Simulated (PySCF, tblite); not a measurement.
# C₃H₄FNO: changes of charge, electronic excitations, EPR parameters

Wanted: changes of charge, electronic excitations, EPR parameters for C₃H₄FNO (`CO[C@H](F)C#N`).

Programs: tblite 0.8.0 and PySCF 2.14.0, with routines of our own; each step states its level. All values are computed. Atoms count from 0.

## 1. The starting structure

10 atoms, charge 0, multiplicity 1; geometry from: start built from the parent or by distance geometry.

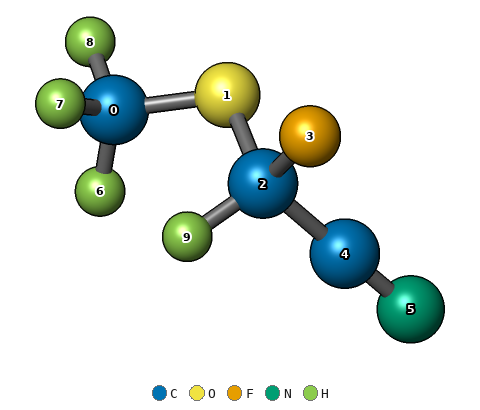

The starting geometry (carbon blue, oxygen yellow, fluorine amber, nitrogen teal, hydrogen green).

## 2. Optimising the geometry with GFN2-xTB

Job settings and geometry (Å):

```
{"job": {"kind": "relax", "xc": "GFN2-xTB", "basis": "xTB"}, "charge": 0, "multiplicity": 1}
C     -1.328800    -0.503600     0.190000
O     -0.455600     0.004000    -0.770000
C      0.644500     0.648300    -0.126900
F      0.762800     1.955800    -0.608100
C      1.850900    -0.095000    -0.387800
N      2.815000    -0.697400    -0.605200
H     -0.824600    -1.203700     0.845300
H     -1.751200     0.343600     0.798400
H     -2.147000    -1.043900    -0.347400
H      0.451800     0.601300     0.966700
```

The run is started by

```bash
OMP_NUM_THREADS=1 python redox_run.py task.json out
```

One launch serves the whole session: the jobs run in the order shown.

The program printed:

```text
step      E/eV     max force
  0    -547.17539    2.700
  1    -547.09559    8.267
  2    -547.29516    0.725
  3    -547.31607    0.560
  4    -547.33526    0.382
  5    -547.34889    0.356
  6    -547.35540    0.257
  7    -547.36398    0.268
  8    -547.37090    0.237
  9    -547.37706    0.260
 10    -547.38219    0.198
 11    -547.38698    0.214
 12    -547.39057    0.144
 13    -547.39254    0.096
 14    -547.39339    0.083
 15    -547.39395    0.074
 16    -547.39467    0.108
 17    -547.39579    0.148
 18    -547.39738    0.154
 19    -547.39921    0.117
 20    -547.40097    0.123
 21    -547.40249    0.130
 22    -547.40421    0.147
 23    -547.40638    0.143
 24    -547.40821    0.132
 25    -547.41013    0.139
 26    -547.41319    0.174
 27    -547.41730    0.259
 28    -547.42315    0.265
 29    -547.43013    0.310
 30    -547.43746    0.496
 31    -547.44782    0.606
 32    -547.45758    0.478
 33    -547.46618    0.239
 34    -547.46831    0.574
 35    -547.47398    0.211
 36    -547.47608    0.151
 37    -547.47942    0.153
 38    -547.48075    0.114
 39    -547.48274    0.112
 40    -547.48366    0.107
 41    -547.48465    0.105
 42    -547.48567    0.091
 43    -547.48669    0.090
 44    -547.48743    0.112
 45    -547.48793    0.086
 46    -547.48855    0.134
 47    -547.49037    0.292
 48    -547.49307    0.451
 49    -547.49741    0.515
 50    -547.50277    0.373
 51    -547.51001    0.241
 52    -547.51615    0.320
 53    -547.52070    0.593
 54    -547.52180    0.386
 55    -547.52286    0.203
 56    -547.52662    0.377
 57    -547.52743    0.069
 58    -547.52797    0.053
 59    -547.52819    0.037
 60    -547.52830    0.043
 61    -547.52836    0.036
 62    -547.52840    0.033
 63    -547.52843    0.017
 64    -547.52846    0.014
 65    -547.52848    0.009
```

Relaxation path: (not every step is listed) (the energy doesn't fall at every step)

| step | energy from step 0 (eV) | largest force (eV/Å) |
| --- | --- | --- |
| 0 | 0.0000 | 2.6996 |
| 1 | 0.0798 | 8.2671 |
| 2 | -0.1198 | 0.7249 |
| 3 | -0.1407 | 0.5600 |
| 4 | -0.1599 | 0.3824 |
| 5 | -0.1735 | 0.3560 |
| 6 | -0.1800 | 0.2574 |
| 7 | -0.1886 | 0.2679 |
| 8 | -0.1955 | 0.2372 |
| 13 | -0.2172 | 0.0959 |
| 18 | -0.2220 | 0.1541 |
| 23 | -0.2310 | 0.1427 |
| 28 | -0.2478 | 0.2649 |
| 33 | -0.2908 | 0.2387 |
| 38 | -0.3054 | 0.1140 |
| 43 | -0.3113 | 0.0902 |
| 48 | -0.3177 | 0.4512 |
| 53 | -0.3453 | 0.5930 |
| 58 | -0.3526 | 0.0528 |
| 60 | -0.3529 | 0.0428 |
| 61 | -0.3530 | 0.0357 |
| 62 | -0.3530 | 0.0330 |
| 63 | -0.3530 | 0.0171 |
| 64 | -0.3531 | 0.0137 |
| 65 | -0.3531 | 0.0092 |

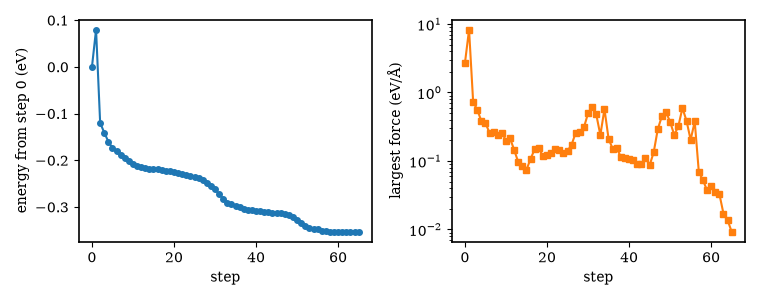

Energy and force, step by step.

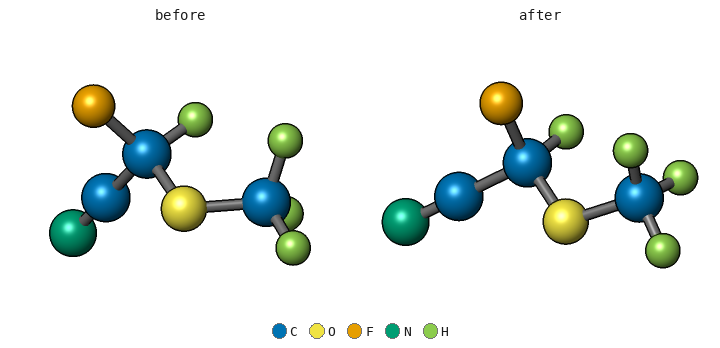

The geometry before (left) and after (right).

Close pairs (by a distance rule), those that changed most:

| bond | before (Å) | after (Å) | change (Å) |
| --- | --- | --- | --- |
| O1–C2 | 1.428 | 1.366 | -0.062 |
| C0–H7 | 1.125 | 1.093 | -0.032 |
| C0–H8 | 1.118 | 1.087 | -0.031 |
| C0–O1 | 1.393 | 1.418 | +0.025 |
| C2–C4 | 1.441 | 1.463 | +0.023 |
| C4–N5 | 1.157 | 1.140 | -0.018 |
| C0–H6 | 1.083 | 1.095 | +0.012 |
| C2–F3 | 1.398 | 1.389 | -0.009 |

The final coordinates are the input of the step that follows.

## 3. Vibrational analysis with GFN2-xTB

Job settings and geometry (Å):

```
{"job": {"kind": "ir", "xc": "GFN2-xTB", "basis": "xTB"}, "charge": 0, "multiplicity": 1}
C     -1.475570    -0.401888     0.149368
O     -0.220762    -0.463379    -0.508974
C      0.744393     0.329577     0.043318
F      0.445299     1.674738    -0.133712
C      2.033207     0.043822    -0.588241
N      3.045545    -0.178218    -1.062813
H     -1.381040    -0.712357     1.195452
H     -1.891725     0.607631     0.102971
H     -2.121822    -1.092950    -0.385057
H      0.840239     0.202332     1.142633
```

The program printed:

```text
mode    cm-1     km/mol
  1     101.6      1.84
  2     149.6      2.58
  3     185.3      3.73
  4     219.9     13.47
  5     355.9     16.08
  6     481.4     15.35
  7     546.1      9.97
  8     599.5      3.07
  9     890.4     96.06
 10     964.0    107.56
 11    1017.2     33.75
 12    1120.9     78.53
 13    1132.6     22.90
 14    1160.1     46.62
 15    1264.5     19.03
 16    1277.3     12.19
 17    1399.2      0.90
 18    1457.8      8.62
 19    1470.8      7.62
 20    2423.4     69.80
 21    2772.9     42.68
 22    2937.7     37.23
 23    2970.6     20.09
 24    3050.9      5.46
ZPE 179.138  H(298)-E 198.708  G(298)-E 99.590 kJ/mol  S 332.44 J/(mol K)
```

Which atoms move in the most intense modes:

| cm⁻¹ | km/mol | atoms |
| --- | --- | --- |
| 890 | 96.1 | C2 58 %, F3 23 % |
| 964 | 107.6 | C2 53 %, H8 10 % |
| 1017 | 33.8 | C0 29 %, O1 22 %, C2 22 % |
| 1121 | 78.5 | O1 30 %, C0 18 %, H9 15 %, H6 14 % |
| 1160 | 46.6 | O1 24 %, H8 24 %, C2 19 %, C0 12 % |
| 2423 | 69.8 | C4 59 %, N5 40 % |
| 2773 | 42.7 | H9 94 % |
| 2938 | 37.2 | H6 91 % |

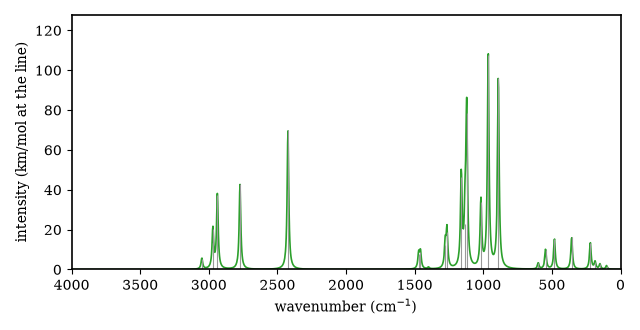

The infrared spectrum from these modes, unscaled. Lines are broadened to a width of 14 cm⁻¹ (Lorentzian).

## 4. Optimising the geometry at PBE0-D3(BJ)/ma-def2-SVP

Settings changed since step 3:

```diff
@@ -1,2 +1,2 @@
-{"job": {"kind": "ir", "xc": "GFN2-xTB", "basis": "xTB"}, "charge": 0, "multiplicity": 1}
+{"job": {"xc": "PBE0", "basis": "ma-def2-SVP", "d3": "d3bj", "grid": 1, "kind": "geom"}, "charge": 0, "multiplicity": 1}
 C     -1.475570    -0.401888     0.149368
```

The program printed:

```text
step   0  E = -345.87764666  max force = 0.034666
step   1  E = -345.87862519  max force = 0.003396
step   2  E = -345.87869627  max force = 0.001636
step   3  E = -345.87872669  max force = 0.000823
step   4  E = -345.87875172  max force = 0.000775
step   5  E = -345.87875826  max force = 0.000318
optimisation converged
```

Run time: 27 s. Hardware: 1 thread of Arm Neoverse V1, shared host; peak memory 0.53 GiB.

Relaxation path:

| step | energy from step 0 (eV) | largest force component (eV/Å) |
| --- | --- | --- |
| 0 | 0.0000 | 1.7826 |
| 1 | -0.0266 | 0.1746 |
| 2 | -0.0286 | 0.0841 |
| 3 | -0.0294 | 0.0423 |
| 4 | -0.0301 | 0.0399 |
| 5 | -0.0302 | 0.0164 |

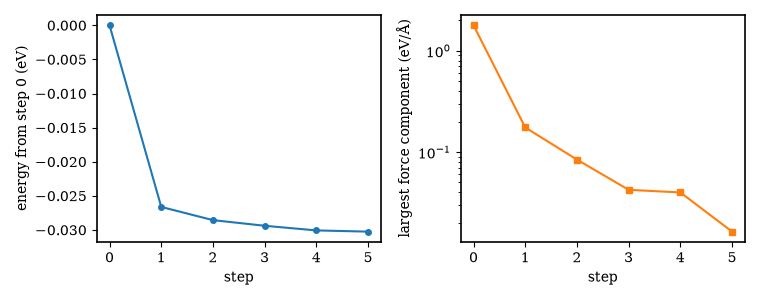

Energy and largest force along the relaxation.

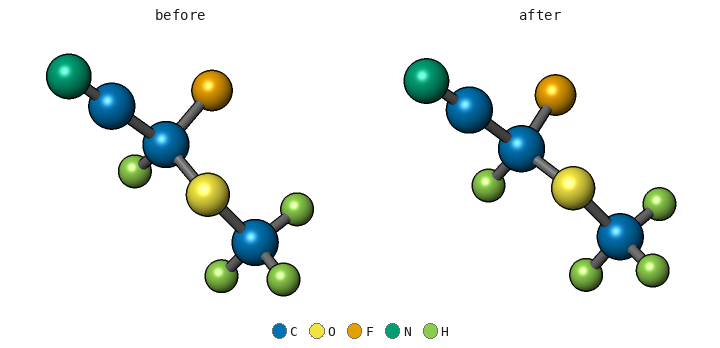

The geometry before (left) and after (right).

Distances of close pairs at the start and the end, largest changes first:

| bond | before (Å) | after (Å) | change (Å) |
| --- | --- | --- | --- |
| C4–N5 | 1.140 | 1.155 | +0.015 |
| C2–C4 | 1.463 | 1.476 | +0.013 |
| C2–F3 | 1.389 | 1.378 | -0.011 |
| O1–C2 | 1.366 | 1.355 | -0.010 |
| C0–H8 | 1.087 | 1.096 | +0.010 |
| C0–H6 | 1.095 | 1.104 | +0.009 |
| C0–H7 | 1.093 | 1.101 | +0.008 |
| C0–O1 | 1.418 | 1.414 | -0.004 |

The end geometry stands in the next job.

| at the end point | value |
| --- | --- |
| point group (found at 0.08 Å tolerance) | C1 |
| rotational constants (GHz, main isotopes) | 7.608, 2.442, 1.945 |
| dipole moment (D) | 4.58 |

## 5. Single point (C₃H₄FNO): B3LYP-D3(BJ)/ma-def2-TZVP

Geometry: PBE0-D3(BJ)/ma-def2-SVP.

Job settings and geometry (Å):

```
{"job": {"kind": "sp", "xc": "B3LYP", "basis": "ma-def2-TZVP", "d3": "d3bj", "grid": 2}, "charge": 0, "multiplicity": 1}
C     -1.506003    -0.281820     0.070710
O     -0.249663    -0.320499    -0.577671
C      0.765829     0.259549     0.107316
F      0.613934     1.627085     0.182238
C      2.035700    -0.037296    -0.584963
N      3.046743    -0.286629    -1.083771
H     -1.432936    -0.690044     1.094158
H     -1.898280     0.745778     0.113560
H     -2.183877    -0.907182    -0.521859
H      0.825780    -0.097217     1.155856
```

The program printed:

```text
coarse grid: 8976 points
cycle   1  E = -346.5255288776  dE =  8.158e-01  |g| = 8.645e-01  |ddm| = 2.476e+00
cycle   2  E = -346.1416789312  dE =  3.838e-01  |g| = 1.667e+00  |ddm| = 1.717e+00
cycle   3  E = -346.6394142242  dE = -4.977e-01  |g| = 3.048e-01  |ddm| = 1.123e+00
cycle   4  E = -346.6562250243  dE = -1.681e-02  |g| = 1.014e-01  |ddm| = 2.347e-01
cycle   5  E = -346.6582234691  dE = -1.998e-03  |g| = 1.829e-02  |ddm| = 7.422e-02
cycle   6  E = -346.6582838872  dE = -6.042e-05  |g| = 6.453e-03  |ddm| = 1.773e-02
cycle   7  E = -346.6582900241  dE = -6.137e-06  |g| = 1.946e-03  |ddm| = 4.871e-03
final grid: 88920 points
cycle   8  E = -346.6576932992  dE = -5.357e-05  |g| = 5.997e-03  |ddm| = 1.007e-01
cycle   9  E = -346.6576872396  dE =  6.060e-06  |g| = 8.460e-03  |ddm| = 7.718e-03
cycle  10  E = -346.6576997542  dE = -1.251e-05  |g| = 9.881e-04  |ddm| = 4.826e-03
cycle  11  E = -346.6576999213  dE = -1.672e-07  |g| = 3.168e-04  |ddm| = 1.025e-03
cycle  12  E = -346.6576999398  dE = -1.848e-08  |g| = 1.097e-04  |ddm| = 3.089e-04
cycle  13  E = -346.6576999414  dE = -1.608e-09  |g| = 3.132e-05  |ddm| = 8.722e-05
converged SCF energy = -346.6576999414
```

Run time: 9.1 s. Hardware: 1 thread of Arm Neoverse V1, shared host; peak memory 0.72 GiB.

## 6. Single point (C₃H₄FNO+ (doublet)): B3LYP-D3(BJ)/ma-def2-TZVP

Geometry: PBE0-D3(BJ)/ma-def2-SVP, that of another charge or spin state.

Settings changed since step 5:

```diff
@@ -1,2 +1,2 @@
-{"job": {"kind": "sp", "xc": "B3LYP", "basis": "ma-def2-TZVP", "d3": "d3bj", "grid": 2}, "charge": 0, "multiplicity": 1}
+{"job": {"kind": "sp", "xc": "B3LYP", "basis": "ma-def2-TZVP", "d3": "d3bj", "grid": 2}, "charge": 1, "multiplicity": 2}
 C     -1.506003    -0.281820     0.070710
```

The program printed:

```text
final grid: 88920 points
cycle   1  E = -345.5590644182  dE =  5.951e-01  |g| = 1.182e+00  |ddm| = 1.174e+00
cycle   2  E = -336.4197874094  dE =  9.139e+00  |g| = 3.618e+00  |ddm| = 2.743e+00
cycle   3  E = -345.8810023288  dE = -9.461e+00  |g| = 8.863e-01  |ddm| = 2.395e+00
cycle   4  E = -346.0700070988  dE = -1.890e-01  |g| = 6.350e-01  |ddm| = 7.303e-01
cycle   5  E = -346.2055896357  dE = -1.356e-01  |g| = 2.109e-01  |ddm| = 3.700e-01
cycle   6  E = -346.2266956537  dE = -2.111e-02  |g| = 1.081e-01  |ddm| = 1.831e-01
cycle   7  E = -346.2319294550  dE = -5.234e-03  |g| = 4.772e-02  |ddm| = 1.206e-01
cycle   8  E = -346.2322100997  dE = -2.806e-04  |g| = 4.179e-02  |ddm| = 5.018e-02
cycle   9  E = -346.2328921239  dE = -6.820e-04  |g| = 2.202e-02  |ddm| = 2.589e-02
cycle  10  E = -346.2331688050  dE = -2.767e-04  |g| = 9.187e-03  |ddm| = 3.275e-02
cycle  11  E = -346.2332255054  dE = -5.670e-05  |g| = 3.024e-03  |ddm| = 1.698e-02
cycle  12  E = -346.2332364579  dE = -1.095e-05  |g| = 1.213e-03  |ddm| = 6.930e-03
cycle  13  E = -346.2332409547  dE = -4.497e-06  |g| = 8.578e-04  |ddm| = 5.423e-03
cycle  14  E = -346.2332432538  dE = -2.299e-06  |g| = 4.062e-04  |ddm| = 4.572e-03
cycle  15  E = -346.2332437602  dE = -5.064e-07  |g| = 2.641e-04  |ddm| = 2.041e-03
cycle  16  E = -346.2332438937  dE = -1.335e-07  |g| = 1.489e-04  |ddm| = 7.796e-04
cycle  17  E = -346.2332439799  dE = -8.617e-08  |g| = 1.157e-04  |ddm| = 6.995e-04
cycle  18  E = -346.2332440365  dE = -5.659e-08  |g| = 8.294e-05  |ddm| = 5.175e-04
cycle  19  E = -346.2332440774  dE = -4.093e-08  |g| = 4.625e-05  |ddm| = 5.669e-04
cycle  20  E = -346.2332440967  dE = -1.924e-08  |g| = 3.899e-05  |ddm| = 4.254e-04
cycle  21  E = -346.2332441032  dE = -6.540e-09  |g| = 2.322e-05  |ddm| = 2.365e-04
converged SCF energy = -346.2332441032
```

It took 32 s on 1 thread of Arm Neoverse V1, shared host; peak memory 0.75 GiB.

## 7. Optimising the geometry with GFN2-xTB

This step treats C₃H₄FNO+ (doublet), labelled `CO[C@H](F)C#[N+]` (the label fixes atoms and charge, not where charge and spin sit).

Job settings and geometry (Å):

```
{"job": {"kind": "relax", "xc": "GFN2-xTB", "basis": "xTB"}, "charge": 1, "multiplicity": 2}
C     -1.489800    -0.287900     0.065400
O     -0.260400    -0.311800    -0.600700
C      0.783300     0.251900     0.110500
F      0.611400     1.641700     0.161600
C      2.032500    -0.041100    -0.573600
N      3.035700    -0.288400    -1.092500
H     -1.432500    -0.684200     1.083200
H     -1.886800     0.754800     0.118600
H     -2.174900    -0.914000    -0.523100
H      0.816400    -0.099900     1.161200
```

The program printed:

```text
step      E/eV     max force
  0    -531.95237    3.119
  1    -531.74010   10.531
  2    -532.03553    0.487
  3    -532.04367    0.285
  4    -532.06132    0.495
  5    -532.07393    0.603
  6    -532.09329    0.437
  7    -532.10555    0.405
  8    -532.13313    0.538
  9    -532.15101    0.709
 10    -532.18819    0.704
 11    -532.22018    0.673
 12    -532.25376    0.573
 13    -532.27728    0.535
 14    -532.30999    0.579
 15    -532.34189    0.673
 16    -532.35451    0.563
 17    -532.37710    0.777
 18    -532.39259    0.371
 19    -532.41166    0.291
 20    -532.42215    0.368
 21    -532.43877    0.499
 22    -532.45309    0.518
 23    -532.46621    0.500
 24    -532.47329    0.424
 25    -532.47828    0.269
 26    -532.48320    0.317
 27    -532.48861    0.276
 28    -532.49250    0.251
 29    -532.49469    0.159
 30    -532.49704    0.186
 31    -532.50011    0.297
 32    -532.50436    0.174
 33    -532.51039    0.311
 34    -532.51520    0.281
 35    -532.51956    0.416
 36    -532.52191    0.180
 37    -532.52479    0.129
 38    -532.52659    0.085
 39    -532.52785    0.085
 40    -532.52829    0.085
 41    -532.52885    0.066
 42    -532.52924    0.109
 43    -532.52956    0.101
 44    -532.52974    0.076
 45    -532.52986    0.030
 46    -532.52992    0.022
 47    -532.52995    0.021
 48    -532.52997    0.017
 49    -532.52998    0.010
```

Step by step: (not every step is listed) (the energy doesn't fall at every step)

| step | energy from step 0 (eV) | largest force (eV/Å) |
| --- | --- | --- |
| 0 | 0.0000 | 3.1190 |
| 1 | 0.2123 | 10.5308 |
| 2 | -0.0832 | 0.4875 |
| 3 | -0.0913 | 0.2846 |
| 4 | -0.1090 | 0.4948 |
| 5 | -0.1216 | 0.6025 |
| 6 | -0.1409 | 0.4370 |
| 7 | -0.1532 | 0.4053 |
| 8 | -0.1808 | 0.5380 |
| 11 | -0.2678 | 0.6733 |
| 14 | -0.3576 | 0.5792 |
| 17 | -0.4247 | 0.7770 |
| 20 | -0.4698 | 0.3681 |
| 23 | -0.5138 | 0.4998 |
| 26 | -0.5308 | 0.3168 |
| 29 | -0.5423 | 0.1588 |
| 32 | -0.5520 | 0.1737 |
| 35 | -0.5672 | 0.4160 |
| 38 | -0.5742 | 0.0854 |
| 41 | -0.5765 | 0.0663 |
| 44 | -0.5774 | 0.0760 |
| 45 | -0.5775 | 0.0302 |
| 46 | -0.5775 | 0.0220 |
| 47 | -0.5776 | 0.0212 |
| 48 | -0.5776 | 0.0169 |
| 49 | -0.5776 | 0.0099 |

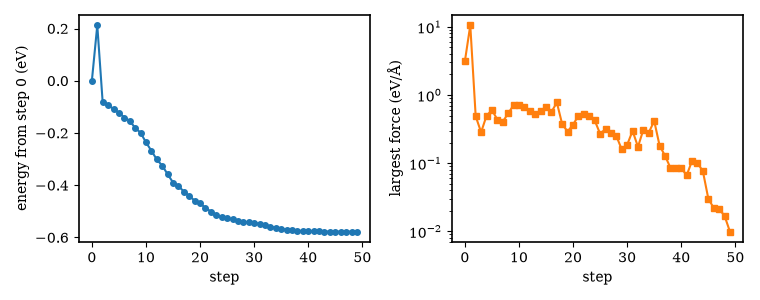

Energy and largest force along the relaxation.

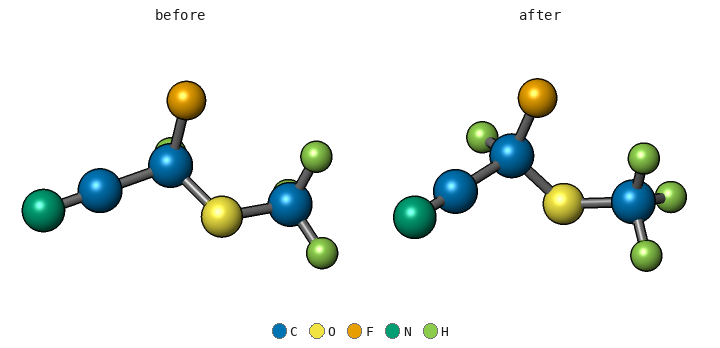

The geometry before (left) and after (right).

Close pairs (by a distance rule), those that changed most:

| bond | before (Å) | after (Å) | change (Å) |
| --- | --- | --- | --- |
| C2–F3 | 1.401 | 1.341 | -0.060 |
| C2–C4 | 1.454 | 1.496 | +0.042 |
| C0–H7 | 1.117 | 1.094 | -0.023 |
| O1–C2 | 1.383 | 1.360 | -0.023 |
| C4–N5 | 1.156 | 1.133 | -0.023 |
| C0–O1 | 1.398 | 1.383 | -0.016 |
| C0–H6 | 1.094 | 1.108 | +0.015 |
| C2–H9 | 1.109 | 1.117 | +0.008 |

The final coordinates are the input of the step that follows.

(Part 1 of 4 ends here.)
